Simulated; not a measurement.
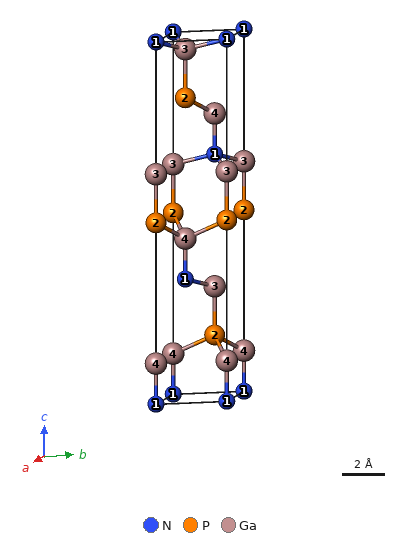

The input geometry (ball-and-stick view of the cell 3 times as large as that of the calculation, set on its symmetry axes, seen slightly off an axis; atoms are numbered from 1 in the order of the input).

Single-point calculation of Ga2PN

The run: single-point calculation of Ga2PN (R3m, 4 atoms in the cell). Method and program: independent-particle optics of PBE bands, plane waves, PAW.

The structure was built on a prototype by a generator; it need not be a known phase. The run did not end well. The geometry comes from this level: r2SCAN. Figures and captions count atoms from 1; the log counts them from 0 in places.

Input:
```yaml
crystal:
  lattice:
    - [1.7612221345, 1.0168420734, 5.8167776007]
    - [-1.7612221345, 1.0168420734, 5.8167776007]
    - [0.0, -2.0336841469, 5.8167776007]
  atoms:
    - { symbol: "N", position: [0.0007122857, 0.0007122857, 0.0007122857] }
    - { symbol: P, position: [0.5012177282, 0.5012177282, 0.5012177282] }
    - { symbol: Ga, position: [0.6353887919, 0.6353887919, 0.6353887919] }
    - { symbol: Ga, position: [0.1126811942, 0.1126811942, 0.1126811942] }
kpoints:
  mp_grid: { grid: [8, 8, 8] }
hamiltonian:
  xc: pbe
scf:
  occupations: { method: fermi_dirac, width: 0.02 }
output:
  optics: { e_range: [0, 12], de: 0.05, sigma: 0.1, bands: auto }
```

Command:
```bash
dft run input.yaml --threads 4 --pin off --max-ram 3686MiB --backend cpu --events-out ev --progress --plain --runs-dir out
```

What the program printed:
```
basis.fft_grid_basis auto: the FFT boxes are laid along the combinations [[1, 0, -1], [0, 1, -1], [0, 0, 1]] of the cell's own vectors, 3.522, 3.522 and 6.162 Å long. The dense box has 24×24×45 points. Along the cell's own vectors, as sized, it would have 45×45×45, 3.52 times as many. Of the 6 symmetry operations that the crystal satisfies within crystal.symmetry.tolerance (time reversal apart; of a slab, those that keep its plane) the dense box along the cell's own vectors carries 6, and the one as laid loses 4 of those. basis.fft_grid_basis: typed keeps the cell's own vectors: state it where this run's energies or levels are differenced outside the engine with another run's, or held beside a run that keeps those vectors.
Engine: dft, aarch64-unknown-linux-gnu
Pseudopotentials: kind: paw
Pseudopotential: N, paw, valence charge 5, recommended cutoff 420 eV (normal), N.paw
Pseudopotential: P, paw, valence charge 5, recommended cutoff 420 eV (normal), P.paw
Pseudopotential: Ga, paw, valence charge 13, recommended cutoff 420 eV (normal), Ga.paw
Functional definition: PBE
  parameter kappa = 0.804
  parameter beta = 0.06672455060314922
  exchange = pbe_x(kappa = kappa, mu = beta*pi^2/3)
  correlation = pbe_c(beta = beta)
Crystal: 4 atoms, lattice volume = 62.503 Å³
Basis set: ecut = 420 eV, 1219 PW (Γ), FFT grids on a1−a3, a2−a3, a3
Bands: 22, of which v1, the nominal top of the filled ones, is band 18 counted from 1 (17 counted from 0)
Symmetry: 6 space group operations
Space group: R3m (ITA 160), of the structure as read, at distance tolerance 4.0e-5 Å
k-points: 65 of 512 (time reversal used)
Non-local potential: N, projectors of the file, l = 0: 2, l = 1: 2, l = 2: 1
Non-local potential: P, projectors of the file, l = 0: 2, l = 1: 2, l = 2: 2
Non-local potential: Ga, projectors of the file, l = 0: 2, l = 1: 2, l = 2: 3, l = 3: 1
PAW form: soft (Blöchl's): semilocal exchange-correlation on the pseudo side does not see the compensation charge
PAW one-centre angular grid: N, 110 points (default); XC on 64 Gauss nodes
PAW one-centre angular grid: P, 110 points (default); XC on 64 Gauss nodes
PAW one-centre angular grid: Ga, 590 points (default); XC on 64 Gauss nodes
Initial density: superposition of atomic densities (neutral atoms: chi_scale 0, normalization atom), corrected by the library's trained network
Initial wavefunctions: pseudopotential atomic-orbital guess
Functional: x = pbe(κ = 0.804, μ = 0.2195149727645171), c = pbe(β = 0.06672455060314922)
SCF iter   1: F=—  HF=-8706.391555 eV  |F-HF|=—  |Δ(HF+E_count)|=         —  Δρ=2.91e-3  dr2=8.55e-3  ethr=1.77e-3  ⟨swp⟩=6.2  Hψ=6945  notcnv=0
preconditioner: auto → none  [insulator: Δε(μ)=0.065 eV  Ē_g=14.751 eV  σ=0.020 eV  W_gap=0.50  n_scr=16 (ndim 8)  ℏωp=28.2 eV  f_vac=0.006  D(μ)=0.47/eV (n_scr^D=2)  ε∞_Penn≈4.6]
SCF iter   2: F=—  HF=-8706.390483 eV  |F-HF|=—  |Δ(HF+E_count)|=   1.07e-3  Δρ=9.27e-4  dr2=6.19e-4  ethr=2.37e-5  ⟨swp⟩=2.9  Hψ=2825  notcnv=0
SCF iter   3: F=—  HF=-8706.390519 eV  |F-HF|=—  |Δ(HF+E_count)|=   3.67e-5  Δρ=3.79e-4  dr2=1.77e-4  ethr=1.72e-6  ⟨swp⟩=2.0  Hψ=2443  notcnv=0
SCF iter   4: F=—  HF=-8706.390498 eV  |F-HF|=—  |Δ(HF+E_count)|=   2.12e-5  Δρ=1.76e-4  dr2=9.42e-6  ethr=4.90e-7  ⟨swp⟩=3.1  Hψ=2369  notcnv=0
SCF iter   5: F=—  HF=-8706.390510 eV  |F-HF|=—  |Δ(HF+E_count)|=   1.17e-5  Δρ=3.59e-5  dr2=6.45e-7  ethr=2.62e-8  ⟨swp⟩=3.0  Hψ=2823  notcnv=0
SCF iter   6: F=—  HF=-8706.390510 eV  |F-HF|=—  |Δ(HF+E_count)|=   2.52e-7  Δρ=1.01e-5  dr2=4.51e-8  ethr=1.79e-9  ⟨swp⟩=2.0  Hψ=2607  notcnv=0
SCF iter   7: F=—  HF=-8706.390510 eV  |F-HF|=—  |Δ(HF+E_count)|=   5.33e-8  Δρ=2.11e-6  dr2=2.70e-9  ethr=1.25e-10  ⟨swp⟩=2.0  Hψ=2260  notcnv=0
SCF iter   8: F=—  HF=-8706.390510 eV  |F-HF|=—  |Δ(HF+E_count)|=   3.49e-9  Δρ=5.72e-7  dr2=1.16e-10  ethr=7.51e-12  ⟨swp⟩=2.7  Hψ=2691  notcnv=0
SCF iter   9: F=—  HF=-8706.390510 eV  |F-HF|=—  |Δ(HF+E_count)|=  2.18e-10  Δρ=1.88e-7  dr2=1.24e-11  ethr=1.00e-12  ⟨swp⟩=4.1  Hψ=5233  notcnv=0
SCF iter  10: F=-8706.390510 eV  HF=-8706.390510 eV  |F-HF|=3.64e-12  |Δ(HF+E_count)|=  7.28e-12  Δρ=3.52e-8  dr2=4.07e-13  ethr=1.00e-12  ⟨swp⟩=3.0  Hψ=3603  notcnv=0
SCF 1 converged in 10 iterations: F = -8706.390510 eV  dr2 = 4.07e-13
  greatest PAW one-centre occupation: 0.995 electrons in one spin orbital (limit 2), on the Ga atom at site 2 (counted from 0), in its partial waves of l = 2
```

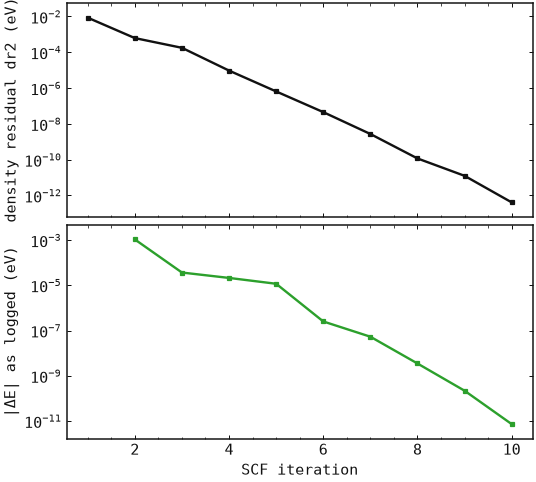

Convergence of the self-consistent field: density residual dr2 and size of the energy change against the SCF iteration. The residual falls at every step. The field converged; the run failed or was cut off later.

```
NSCF: frozen V_eff on 65 k-points
Optics k sum: 0 of 65 k-points
Optics k sum: 4 of 65 k-points
Optics k sum: 7 of 65 k-points
Optics k sum: 10 of 65 k-points
Optics k sum: 13 of 65 k-points
Optics k sum: 17 of 65 k-points
Optics k sum: 20 of 65 k-points
Optics k sum: 23 of 65 k-points
Optics k sum: 26 of 65 k-points
Optics k sum: 30 of 65 k-points
Optics k sum: 33 of 65 k-points
Optics k sum: 36 of 65 k-points
Optics k sum: 39 of 65 k-points
Optics k sum: 43 of 65 k-points
Optics k sum: 46 of 65 k-points
Optics k sum: 49 of 65 k-points
Optics k sum: 52 of 65 k-points
Optics k sum: 56 of 65 k-points
Optics k sum: 59 of 65 k-points
Optics k sum: 62 of 65 k-points
Optics k sum: 65 of 65 k-points
Optics k sum: 0 of 65 k-points
Optics k sum: 4 of 65 k-points
Optics k sum: 7 of 65 k-points
Optics k sum: 10 of 65 k-points
Optics k sum: 13 of 65 k-points
Optics k sum: 17 of 65 k-points
Optics k sum: 20 of 65 k-points
Optics k sum: 23 of 65 k-points
Optics k sum: 26 of 65 k-points
Optics k sum: 30 of 65 k-points
Optics k sum: 33 of 65 k-points
Optics k sum: 36 of 65 k-points
Optics k sum: 39 of 65 k-points
Optics k sum: 43 of 65 k-points
Optics k sum: 46 of 65 k-points
Optics k sum: 49 of 65 k-points
Optics k sum: 52 of 65 k-points
Optics k sum: 56 of 65 k-points
Optics k sum: 59 of 65 k-points
Optics k sum: 62 of 65 k-points
Optics k sum: 65 of 65 k-points
Optics k sum: 0 of 65 k-points
Optics k sum: 4 of 65 k-points
Optics k sum: 7 of 65 k-points
Optics k sum: 10 of 65 k-points
Optics k sum: 13 of 65 k-points
Optics k sum: 17 of 65 k-points
Optics k sum: 20 of 65 k-points
Optics k sum: 23 of 65 k-points
Optics k sum: 26 of 65 k-points
Optics k sum: 30 of 65 k-points
Optics k sum: 33 of 65 k-points
WARN: the run was ended behind the SCF: a stop after 33 completed k-points of the optical sum inside the mesh's cells. The result of record stands; what else was asked for is given out only as far as it was finished by then, or is formed of that. The run will not end as completed
SCF converged after 10 iterations
Free energy (F): -8706.390510 eV
Harris-Foulkes:  -8706.390510 eV  (|F-HF|=3.64e-12)
Internal energy: -8706.389608 eV  (E = F + TS)
E sigma→0 (E₀):  -8706.390059 eV
Entropy (-TS):   -0.000902 eV (-0.226 meV/atom)
Fermi energy:    9.145178 eV
--- Per-component energies (eV) ---
  E_band       = -76.200844
  E_kinetic    = 431.675687
  E_local      = -4290.389773  (includes V_loc(G=0)·N_el)
  E_nonlocal   = 933.022933
  E_hartree    = 1978.579215
  E_xc         = -259.539138
  E_vxc        = -253.013810  (∫ρ·V_xc dr)
  E_paw        = -4677.565843  (= ΣΔE_a)
  E_vpaw       = -854.654125  (= ΣTr[D̂ρ^β])
  E_aug_tail   = -0.000163  (compensation charges beyond the density's cutoff)
  E_ewald      = -2822.172525
  E_smearing   = -0.000902  (= −TS)
  E_closure    = 0.000000  (closes the sum)
  Σ components = -8706.390510   (vs F -8706.390510, Δ=0.00e0)
--- Band table (eV; the first three rows and the last of 65) ---
  k-point 0: bands = ["-7.1867", "-6.2772", "-6.2772", "-6.2370", "-6.1887", "-6.1887", "-5.7683", "-5.7683", "-5.6117", "-5.6117", "-5.5773", "-3.0569", "1.2913", "6.4106", "6.4106", "7.6574", "8.1054", "9.2129", "9.2129", "13.0442", "14.1068", "14.1068"]
  k-point 1: bands = ["-7.1576", "-6.3177", "-6.2670", "-6.1958", "-6.1861", "-6.1382", "-5.8012", "-5.7571", "-5.6231", "-5.6120", "-5.4701", "-2.8964", "1.4736", "5.3535", "6.2414", "7.5209", "7.7308", "8.7910", "9.1693", "13.2904", "14.1738", "14.4634"]
  k-point 2: bands = ["-7.1095", "-6.3281", "-6.2476", "-6.2080", "-6.1739", "-6.0030", "-5.8529", "-5.7320", "-5.6446", "-5.6104", "-5.1658", "-2.4429", "1.8922", "4.0204", "5.5496", "5.8702", "6.9440", "8.0221", "10.4239", "12.5265", "13.1757", "14.6220"]
  k-point 64: bands = ["-7.1595", "-6.2749", "-6.2749", "-6.1871", "-6.1871", "-6.1865", "-5.7713", "-5.7713", "-5.6132", "-5.6132", "-5.4000", "-3.8034", "3.6587", "4.3131", "6.4568", "6.4568", "9.0339", "9.0339", "9.7916", "12.6730", "13.5379", "14.3818"]
Error: SIGTERM received: cancelled by the caller after 33 completed k-points of the optical sum inside the mesh's cells, in an analysis behind the self-consistent cycle: that cycle's result was reported, and what else the deck asks for behind it is given out only as far as it was finished by then, or is formed of that: a resume of the run directory makes the rest
```

Outcome:

- outcome: stopped at the time limit
- space group (tolerance 0.01 Å): R3m (160)
- electrons treated: 36
- free energy: −8706.3905 eV
- Fermi energy: 9.145 eV
- hardware: 4 threads of Arm Neoverse V1, 24 GiB of memory available, shared host
- wall time: 3.9 min (CPU time 8.4 min)
- peak memory: 1.2 GiB

Diagnosis:

The run was cut off by its time limit, so the output is incomplete. Warnings of the run: an analysis step after the SCF failed.
